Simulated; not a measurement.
# YW2: one candidate structure

Where does YW2 go from the start given, rutile type (P4_2/mnm, No. 136)?

Computed with an electronic-structure code (DFT r2SCAN, scalar-relativistic, plane waves, PAW, unless a step's input says otherwise).

### Step 1. The starting structure

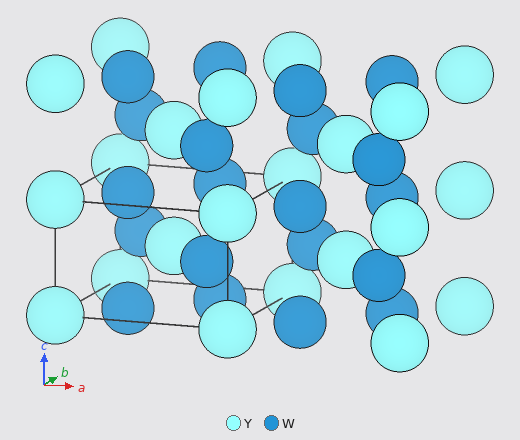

The starting structure, seen slightly off an axis (yttrium teal, tungsten blue). 2×1×2 cells are drawn. Atoms on the faces are drawn again on the opposite ones.

Structure file:

```xyz
6
Lattice="5.7879 0.0000 0.0000 0.0000 5.7879 0.0000 0.0000 0.0000 3.7280" Properties=species:S:1:pos:R:3 pbc="T T T"
Y     0.0000    0.0000    0.0000
Y     2.8940    2.8940    1.8640
W     1.7711    1.7711    0.0000
W     1.1229    4.6651    1.8640
W     4.0168    4.0168    0.0000
W     4.6651    1.1229    1.8640
```

### Step 2. Probe: one point at the start

Contents of input.yaml:

```yaml
crystal:
  lattice:
    - [5.7879268379, 0.0, 0.0]
    - [0.0, 5.7879268379, 0.0]
    - [0.0, 0.0, 3.7280094718]
  atoms:
    - { symbol: "Y", position: [0.0, 0.0, 0.0] }
    - { symbol: "Y", position: [0.5, 0.5, 0.5] }
    - { symbol: W, position: [0.306, 0.306, 0.0] }
    - { symbol: W, position: [0.194, 0.806, 0.5] }
    - { symbol: W, position: [0.694, 0.694, 0.0] }
    - { symbol: W, position: [0.806, 0.194, 0.5] }
basis:
  ecutwfc: 500
kpoints:
  mp_grid: { grid: [4, 4, 6] }
hamiltonian:
  xc: r2scan
scf:
  occupations: { method: gaussian, width: 0.1 }
  lower_state_search: "off"
output:
  forces: true
  stress: true
  eigenvalues: true
```

On the command line:

```
$ dft run input.yaml --threads 1 --pin off --max-ram 2560MiB --backend cpu --events-out ev --progress --plain --runs-dir out
```

The program printed, shortened:

```text
[...]
SCF converged after 8 iterations
Free energy (F): -49285.628852 eV
[...]
E sigma→0 (E₀):  -49285.613248 eV
Entropy (-TS):   -0.031207 eV (-5.201 meV/atom)
Fermi energy:    15.373226 eV
[...]
--- Forces (eV/Å), atoms counted from 1 ---
  atom   1  Y      0.00000000    -0.00000000     0.00000000
  atom   2  Y     -0.00000000     0.00000000     0.00000000
  atom   3  W     -0.61417445    -0.61417445     0.00000000
  atom   4  W      0.61417445    -0.61417445     0.00000000
  atom   5  W      0.61417445     0.61417445     0.00000000
  atom   6  W     -0.61417445     0.61417445     0.00000000
[...]
--- Stress (GPa, compression-positive) ---
        4.678606       0.000000       0.000000
        0.000000       4.678606       0.000000
        0.000000       0.000000      30.072091
  P = ⅓ Tr σ = 13.1431 GPa (131.431 kbar)
--- Band table (eV; the first three rows and the last of 24) ---
[...]
```

It took 10 s on 1 thread of Intel Xeon 6975P-C (Granite Rapids), shared host; peak memory 0.73 GiB.

The probe gives pressure 13.1 GPa, largest force 0.87 eV/Å, gap on this mesh none (metal). With stress or forces this large, a rough relaxation on a coarse mesh goes ahead of the careful one.

### Step 3. A loose first relaxation

Edit input.yaml of step 2 so:

```diff
@@ -25 +25,6 @@
   eigenvalues: true
+relax:
+  adjacent_minimum: "off"
+  f_tol: 0.04
+  max_steps: 70
+  cell: { stress_tol: 0.4 }
```

On the command line:

```
$ dft run input.yaml --threads 1 --pin off --max-ram 2560MiB --backend cpu --events-out ev --progress --plain --runs-dir out
```

The program printed:

```text
Warning: RAYON_NUM_THREADS=1 ignored (pool sized by the plan → 1); use --threads N
Engine: dft, x86_64-unknown-linux-gnu
Pseudopotentials: kind: paw
Pseudopotential: Y, paw, valence charge 11, recommended cutoff 500 eV (meta_gga), Y.paw
Pseudopotential: W, paw, valence charge 14, recommended cutoff 500 eV (meta_gga), W.paw
Functional definition: r2SCAN
  parameter k0 = 0.174
  parameter k1 = 0.065
  parameter a1 = 4.9479
  exchange = r2scan_x(k0 = k0, k1 = k1, a1 = a1)
  correlation = r2scan_c
Crystal: 6 atoms, lattice volume = 124.889 Å³
Basis set: ecut = 500 eV, 3161 PW (Γ), exchange–correlation on 180×180×120 points (64 copies of the dense FFT grid, shifted against one another)
Bands: 47, of which v1, the nominal top of the filled ones, is band 39 counted from 1 (38 counted from 0)
Symmetry: 16 space group operations
Space group: P42/mnm (ITA 136), of the structure as read, at distance tolerance 5.0e-5 Å
k-points: 24 of 96
Non-local potential: Y, projectors of the file, l = 0: 3, l = 1: 2, l = 2: 2, l = 3: 1
Non-local potential: W, projectors of the file, l = 0: 3, l = 1: 2, l = 2: 2, l = 3: 1
PAW form: soft (Blöchl's): semilocal exchange-correlation on the pseudo side does not see the compensation charge
PAW frozen core: Y, regenerated for the run's functional (the file was generated under x = pbe(κ = 0.804, μ = 0.2195149727645171), c = pbe(β = 0.06672455060314922))
PAW frozen core: W, regenerated for the run's functional (the file was generated under x = pbe(κ = 0.804, μ = 0.2195149727645171), c = pbe(β = 0.06672455060314922))
PAW one-centre angular grid: Y, 590 points (default); XC on 160 Gauss nodes
PAW one-centre angular grid: W, 590 points (default); XC on 160 Gauss nodes
Initial density: superposition of atomic densities (neutral atoms: chi_scale 0, normalization atom), corrected by the library's trained network
Initial wavefunctions: pseudopotential atomic-orbital guess
Functional: x = r2scan, c = r2scan; τ floored in thin density (d = 2e-4 eV/Å³)
SCF iter   1: F=-49285.547669 eV  HF=-49285.302213 eV  |F-HF|=2.45e-1  |Δ(HF+E_count)|=         —  Δρ=1.37e-2  dr2=1.77e-1  dr2_τ=2.36e-1  ethr=1.77e-3  ⟨swp⟩=6.2  Hψ=4534  notcnv=0
preconditioner: auto → Kerker (q_TF=auto, 2.522 Å⁻¹)  [metal: Δε(μ)=0.014 eV  Ē_g=3.244 eV  σ=0.100 eV  W_gap=0.08  n_scr=38 (ndim 8)  ℏωp=18.2 eV  f_vac=0.000  D(μ)=5.95/eV (n_scr^D=46)]
SCF iter   2: F=-49285.616558 eV  HF=-49285.618296 eV  |F-HF|=1.74e-3  |Δ(HF+E_count)|=   3.16e-1  Δρ=7.45e-3  dr2=4.36e-2  dr2_τ=3.13e-3  ethr=2.27e-4  ⟨swp⟩=2.0  Hψ=2079  notcnv=0  defer=30
SCF iter   3: F=-49285.628057 eV  HF=-49285.627543 eV  |F-HF|=5.14e-4  |Δ(HF+E_count)|=   9.25e-3  Δρ=1.70e-3  dr2=2.92e-3  dr2_τ=1.75e-4  ethr=5.59e-5  ⟨swp⟩=2.0  Hψ=1554  notcnv=0  defer=30
SCF iter   4: F=-49285.628811 eV  HF=-49285.628754 eV  |F-HF|=5.66e-5  |Δ(HF+E_count)|=   1.21e-3  Δρ=3.85e-4  dr2=1.85e-4  dr2_τ=6.21e-5  ethr=3.75e-6  ⟨swp⟩=2.9  Hψ=2032  notcnv=0  defer=30
SCF iter   5: F=-49285.628849 eV  HF=-49285.628837 eV  |F-HF|=1.23e-5  |Δ(HF+E_count)|=   8.27e-5  Δρ=1.37e-4  dr2=2.64e-5  dr2_τ=1.54e-6  ethr=2.38e-7  ⟨swp⟩=2.0  Hψ=1574  notcnv=0  defer=30
SCF iter   6: F=-49285.628851 eV  HF=-49285.628850 eV  |F-HF|=4.32e-7  |Δ(HF+E_count)|=   1.34e-5  Δρ=3.92e-5  dr2=2.60e-6  dr2_τ=1.26e-7  ethr=3.39e-8  ⟨swp⟩=2.0  Hψ=1468  notcnv=0  defer=30
SCF iter   7: F=-49285.628852 eV  HF=-49285.628852 eV  |F-HF|=3.63e-8  |Δ(HF+E_count)|=   1.09e-6  Δρ=9.47e-6  dr2=1.36e-7  dr2_τ=2.66e-8  ethr=3.33e-9  ⟨swp⟩=2.0  Hψ=1462  notcnv=0  defer=30
SCF iter   8: F=-49285.628852 eV  HF=-49285.628852 eV  |F-HF|=1.15e-8  |Δ(HF+E_count)|=   7.13e-8  Δρ=3.29e-6  dr2=1.75e-8  dr2_τ=7.98e-10  ethr=1.28e-10  ⟨swp⟩=10.4  Hψ=4251  notcnv=0
SCF 1 converged in 8 iterations: F = -49285.628852 eV  dr2 = 1.75e-8
relax step   1: F+E_penalty+E_count = -49285.62885160 eV  Δ(F+E_penalty+E_count) = +0.000e0 eV  max|allowed force component| = 6.142e-1 eV/Å  Δτ_max = 0.0000 Å  P = +13.143 GPa  Ω = 124.889 Å³  (8 SCF iters, dr2 threshold 1.00e-7 eV, accepted)
[... from here on, the SCF cycles and remarks between the steps are left out ...]
relax step   2: F+E_penalty+E_count = -49286.56551459 eV  Δ(F+E_penalty+E_count) = -9.367e-1 eV  max|allowed force component| = 1.605e-1 eV/Å  Δτ_max = 0.0109 Å  P = +5.349 GPa  Ω = 132.033 Å³  energy of the carried Pulay correction = -2.898e-3 eV  (7 SCF iters, dr2 threshold 6.00e-7 eV, accepted)
relax step   3: F+E_penalty+E_count = -49287.38135989 eV  Δ(F+E_penalty+E_count) = -8.158e-1 eV  max|allowed force component| = 6.641e-1 eV/Å  Δτ_max = 0.0379 Å  P = +2.338 GPa  Ω = 134.870 Å³  energy of the carried Pulay correction = -4.005e-3 eV  (7 SCF iters, dr2 threshold 6.00e-7 eV, accepted)
relax step   4: F+E_penalty+E_count = -49288.46886846 eV  Δ(F+E_penalty+E_count) = -1.088e0 eV  max|allowed force component| = 1.012e0 eV/Å  Δτ_max = 0.0607 Å  P = +1.182 GPa  Ω = 135.609 Å³  energy of the carried Pulay correction = -4.289e-3 eV  (8 SCF iters, dr2 threshold 6.00e-7 eV, accepted)
relax step   5: F+E_penalty+E_count = -49289.81722226 eV  Δ(F+E_penalty+E_count) = -1.348e0 eV  max|allowed force component| = 1.353e0 eV/Å  Δτ_max = 0.0717 Å  P = +1.380 GPa  Ω = 135.348 Å³  energy of the carried Pulay correction = -4.189e-3 eV  (7 SCF iters, dr2 threshold 6.00e-7 eV, accepted)
relax step   6: F+E_penalty+E_count = -49291.52254643 eV  Δ(F+E_penalty+E_count) = -1.705e0 eV  max|allowed force component| = 1.336e0 eV/Å  Δτ_max = 0.0997 Å  P = +4.395 GPa  Ω = 134.512 Å³  energy of the carried Pulay correction = -3.866e-3 eV  (7 SCF iters, dr2 threshold 6.00e-7 eV, accepted)
relax step   7: F+E_penalty+E_count = -49292.69443691 eV  Δ(F+E_penalty+E_count) = -1.172e0 eV  max|allowed force component| = 1.579e-1 eV/Å  Δτ_max = 0.0993 Å  P = +9.977 GPa  Ω = 134.837 Å³  energy of the carried Pulay correction = -3.992e-3 eV  (7 SCF iters, dr2 threshold 6.00e-7 eV, accepted)
relax step   8: F+E_penalty+E_count = -49293.40243409 eV  Δ(F+E_penalty+E_count) = -7.080e-1 eV  max|allowed force component| = 1.074e-1 eV/Å  Δτ_max = 0.0198 Å  P = +6.160 GPa  Ω = 141.105 Å³  energy of the carried Pulay correction = -6.354e-3 eV  (7 SCF iters, dr2 threshold 6.00e-7 eV, accepted)
relax step   9: F+E_penalty+E_count = -49293.88282927 eV  Δ(F+E_penalty+E_count) = -4.804e-1 eV  max|allowed force component| = 1.683e-1 eV/Å  Δτ_max = 0.0289 Å  P = +4.623 GPa  Ω = 146.038 Å³  energy of the carried Pulay correction = -8.137e-3 eV  (7 SCF iters, dr2 threshold 6.00e-7 eV, accepted)
relax step  10: F+E_penalty+E_count = -49294.12634674 eV  Δ(F+E_penalty+E_count) = -2.435e-1 eV  max|allowed force component| = 1.359e-1 eV/Å  Δτ_max = 0.0112 Å  P = +0.902 GPa  Ω = 151.358 Å³  energy of the carried Pulay correction = -9.989e-3 eV  (7 SCF iters, dr2 threshold 6.00e-7 eV, accepted)
relax step  11: F+E_penalty+E_count = -49294.13840533 eV  Δ(F+E_penalty+E_count) = -1.206e-2 eV  max|allowed force component| = 6.456e-3 eV/Å  Δτ_max = 0.0036 Å  P = -0.426 GPa  Ω = 152.311 Å³  energy of the carried Pulay correction = -1.031e-2 eV  (6 SCF iters, dr2 threshold 6.00e-7 eV, accepted)
relax step  12: F+E_penalty+E_count = -49294.14003319 eV  Δ(F+E_penalty+E_count) = -1.628e-3 eV  max|allowed force component| = 1.266e-2 eV/Å  Δτ_max = 0.0042 Å  P = +0.030 GPa  Ω = 151.185 Å³  energy of the carried Pulay correction = -9.930e-3 eV  (5 SCF iters, dr2 threshold 6.00e-7 eV, accepted)
relax step  13: F+E_penalty+E_count = -49294.43809906 eV  Δ(F+E_penalty+E_count) = -2.981e-1 eV  max|allowed force component| = 4.148e-5 eV/Å  Δτ_max = 0.0000 Å  P = +2.342 GPa  Ω = 151.185 Å³  stress off target by 6.56e0 GPa  SCF on the basis re-selected at this cell (its energy is not comparable with the rows above)  (7 SCF iters)
relax step  14: F+E_penalty+E_count = -49294.52833265 eV  Δ(F+E_penalty+E_count) = -9.023e-2 eV  max|allowed force component| = 6.195e-2 eV/Å  Δτ_max = 0.0022 Å  P = +0.955 GPa  Ω = 153.874 Å³  energy of the carried Pulay correction = -1.083e-3 eV  (7 SCF iters, dr2 threshold 6.00e-7 eV, accepted)
relax step  15: F+E_penalty+E_count = -49294.53821839 eV  Δ(F+E_penalty+E_count) = -9.886e-3 eV  max|allowed force component| = 4.045e-2 eV/Å  Δτ_max = 0.0010 Å  P = -0.074 GPa  Ω = 155.641 Å³  energy of the carried Pulay correction = -1.772e-3 eV  (6 SCF iters, dr2 threshold 6.00e-7 eV, accepted)
relax step  16: F+E_penalty+E_count = -49294.53834056 eV  Δ(F+E_penalty+E_count) = -1.222e-4 eV  max|allowed force component| = 1.243e-3 eV/Å  Δτ_max = 0.0010 Å  P = +0.002 GPa  Ω = 155.662 Å³  energy of the carried Pulay correction = -1.783e-3 eV  (4 SCF iters, dr2 threshold 1.02e-7 eV, accepted)
relax step  17: F+E_penalty+E_count = -49294.54024382 eV  Δ(F+E_penalty+E_count) = -1.903e-3 eV  max|allowed force component| = 1.017e-3 eV/Å  Δτ_max = 0.0000 Å  P = +0.002 GPa  Ω = 155.662 Å³  stress off target by 4.96e-3 GPa  SCF on the basis re-selected at this cell (its energy is not comparable with the rows above)  (4 SCF iters)
basis re-selected at this cell: Δ(F+E_penalty+E_count) = -1.903e-3 eV, ΔP = +0.000 GPa vs the last step (what re-selecting the basis moved, of the pressure what is left beyond the Pulay correction that the steps carried, after the strain that the cell walked since its last selection, with what the two solves' SCF thresholds leave and, on support functions, any second-order correction that the steps lacked; it is no measure of the basis error at this ecutwfc). The dense FFT grid was sized anew with the basis: this SCF ran on 40×40×45 points, the steps before it on 40×40×40, so part of this shift can come from that change (see relax.cell in the input reference). This SCF's stress stands 4.96e-3 GPa from its target on what of the cell is left free (relax.cell.stress_tol is 4.00e-1 GPa) and its largest allowed force component is 1.02e-3 eV/Å (relax.f_tol is 4.00e-2 eV/Å): within both
SCF converged after 4 iterations
Free energy (F): -49294.540244 eV
Harris-Foulkes:  -49294.540244 eV  (|F-HF|=4.13e-9)
Internal energy: -49294.506789 eV  (E = F + TS)
E sigma→0 (E₀):  -49294.523516 eV
Entropy (-TS):   -0.033455 eV (-5.576 meV/atom)
Fermi energy:    12.154512 eV
--- Per-component energies (eV) ---
  E_band       = -1126.394266
  E_kinetic    = 2409.420194
  E_local      = -5825.594408  (includes V_loc(G=0)·N_el)
  E_nonlocal   = 127.878795
  E_hartree    = 2095.765179
  E_xc         = -1320.536141
  E_vxc        = -1469.813343  (∫ρ·V_xc dr)
  E_paw        = -40062.100613  (= ΣΔE_a)
  E_vpaw       = -639.029521  (= ΣTr[D̂ρ^β])
  E_aug_tail   = -0.000190  (compensation charges beyond the density's cutoff)
  E_vtau       = 79.213192  (kinetic-family band-sum trace: ∫τ·v_τ [+ j·A + Jᵃ·Aᵃ] dr)
  E_ewald      = -6716.679903
  E_core_change = -2.659702  (= ΣΔE_core)
  E_smearing   = -0.033455  (= −TS)
  E_closure    = -0.000000  (closes the sum)
  Σ components = -49294.540244   (vs F -49294.540244, Δ=0.00e0)
--- Forces (eV/Å), atoms counted from 1 ---
  atom   1  Y      0.00000000     0.00000000    -0.00000000
  atom   2  Y     -0.00000000     0.00000000     0.00000000
  atom   3  W     -0.00101747    -0.00101747     0.00000000
  atom   4  W      0.00101747    -0.00101747     0.00000000
  atom   5  W      0.00101747     0.00101747    -0.00000000
  atom   6  W     -0.00101747     0.00101747    -0.00000000
  max |Σ_I F_I| component: 8.67e-18 eV/Å
--- Stress (GPa, compression-positive) ---
        0.001128      -0.000000       0.000000
       -0.000000       0.001128       0.000000
        0.000000       0.000000       0.004963
  P = ⅓ Tr σ = 0.0024 GPa (0.024 kbar)
--- Band table (eV; the first three rows and the last of 24) ---
  k-point 0: bands = ["-63.7909", "-63.7899", "-63.3205", "-63.3205", "-31.4540", "-31.4293", "-29.0795", "-29.0560", "-27.4300", "-27.4300", "-27.3484", "-27.3177", "-26.9870", "-26.9758", "-26.8553", "-26.8553", "-25.9583", "-25.9583", "-11.1574", "-11.1574", "-10.7613", "-10.7613", "-10.7304", "-10.7190", "5.8887", "8.1728", "8.7880", "8.9940", "9.0623", "9.0623", "9.7671", "9.8467", "10.2054", "10.3370", "10.4079", "10.4079", "10.6048", "11.7648", "12.2168", "12.5957", "12.6137", "12.6137", "13.9413", "13.9413", "14.2637", "14.4246", "14.4246"]
[... 3 lines left out ...]
--- Relaxed structure (15 steps of the walk, 15 accepted, 2 SCFs on fresh bases) ---
  F+E_penalty+E_count = -49294.54024382 eV   max|allowed force component| = 1.017e-3 eV/Å   (the final SCF, on the basis selected at the relaxed cell)
  cell:  # Å, volume = 155.6623 Å³
    - [5.268935588860675, 4.251110079773176e-34, 0.0]
    - [-4.669252054832833e-34, 5.268935588860675, 0.0]
    - [0.0, 0.0, 5.607090547502713]
  atoms:
    - { symbol: Y, position: [-8.616781333129023e-19, 9.990471110874167e-20, 0.0] }
    - { symbol: Y, position: [0.5, 0.5, 0.5000000000000001] }
    - { symbol: W, position: [0.35642893930271724, 0.35642893930271724, 0.0] }
    - { symbol: W, position: [0.1435710606972829, 0.8564289393027174, 0.5000000000000001] }
    - { symbol: W, position: [0.643571060697283, 0.643571060697283, 0.0] }
    - { symbol: W, position: [0.8564289393027174, 0.1435710606972829, 0.5000000000000001] }
```

Run time: 3 min. Hardware: 1 thread of Intel Xeon 6975P-C (Granite Rapids), shared host; peak memory 0.82 GiB.

Relaxation path:

```
step  energy from step 1 (eV/cell)  largest force component (eV/Å)  pressure (GPa)  volume (Å³)
   1                        0.0000                          0.6142           13.14       124.89
   2                       -0.9367                          0.1605            5.35       132.03
   3                       -1.7525                          0.6641            2.34       134.87
   4                       -2.8400                          1.0125            1.18       135.61
   5                       -4.1884                          1.3525            1.38       135.35
   6                       -5.8937                          1.3364            4.39       134.51
   7                       -7.0656                          0.1579            9.98       134.84
   8                       -7.7736                          0.1074            6.16       141.11
   9                       -8.2540                          0.1683            4.62       146.04
  10                       -8.4975                          0.1359            0.90       151.36
  11                       -8.5096                          0.0065           -0.43       152.31
  12                       -8.5112                          0.0127            0.03       151.19
  13                       -8.8092                          0.0000            2.34       151.19
  14                       -8.8995                          0.0619            0.95       153.87
  15                       -8.9094                          0.0404           -0.07       155.64
  16                       -8.9095                          0.0012            0.00       155.66
  17                       -8.9114                          0.0010            0.00       155.66
```

Step 1 is the start. Steps 13, 17 each repeat the geometry before them on a plane-wave basis chosen anew, so the energy can jump there without any move.

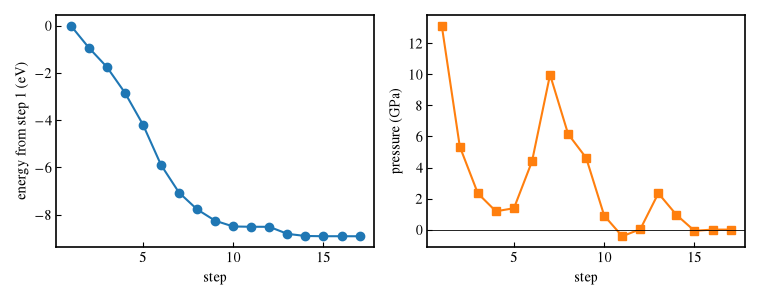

Energy and pressure along the relaxation.

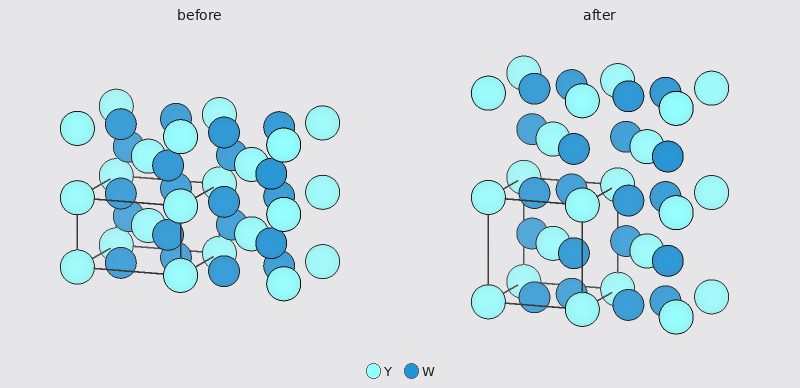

The structure before (left) and after (right) the relaxation, drawn at the same scale.

|  | before | after | change |
| --- | --- | --- | --- |
| a (Å) | 5.788 | 5.269 | -9.0 % |
| b (Å) | 5.788 | 5.269 | -9.0 % |
| c (Å) | 3.728 | 5.607 | +50.4 % |
| volume (Å³/atom) | 20.81 | 25.94 | +24.6 % |
| shortest distance (Å) | 2.449 | 2.140 | -12.6 % |
| space group (0.01 Å) | P4_2/mnm | P4_2/mnm | same |

The run keeps the 16 symmetry operations of the start, so it could not have lowered the symmetry.

(Continued in part 2 of 2.)
